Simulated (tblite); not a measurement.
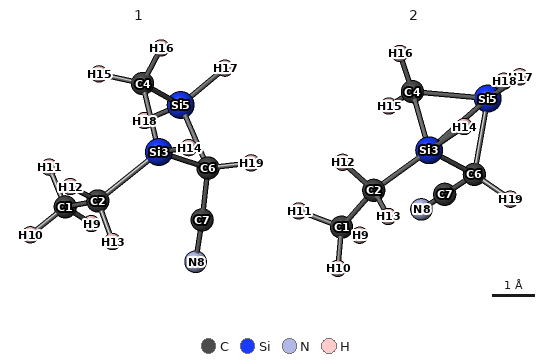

Two geometries of C5H11NSi2, drawn at one scale. One is the start of a relaxation, the other its converged end. The picture is a ball-and-stick view, seen from a free direction.

These are results of GFN2-xTB geometry optimisation, gas phase (tblite 0.8.0), not measurements. 

Which of the two is the end point?

Answer. Structure 1 is the relaxed one. The atom that moves furthest after the best rigid fit is H18 (2.27 Å). Largest moves by element: H 2.27 Å, N 2.14 Å, C 1.29 Å, Si 0.95 Å. Among the contacts that change: Si3–Si5 2.486 → 2.785 Å, C2–Si3 1.781 → 1.898 Å, Si3–C6 1.847 → 1.945 Å, C6–C7 1.475 → 1.410 Å. Among the angles between lasting bonds that change: H15–C4–H16 117.5° → 106.3°, Si3–C4–Si5 82.5° → 93.0°, C2–Si3–C6 123.2° → 114.2°. Among other motions, torsion angles change about Si3–C6 by about 55°, Si3–C4 by about 55°, Si5–C6 by about 55°. The energy falls by 29.9 kcal/mol in 138 geometry steps. Cost: 5.1 s on 1 thread of Intel(R) Xeon(R) Processor @ 2.50GHz, with other jobs on the host.
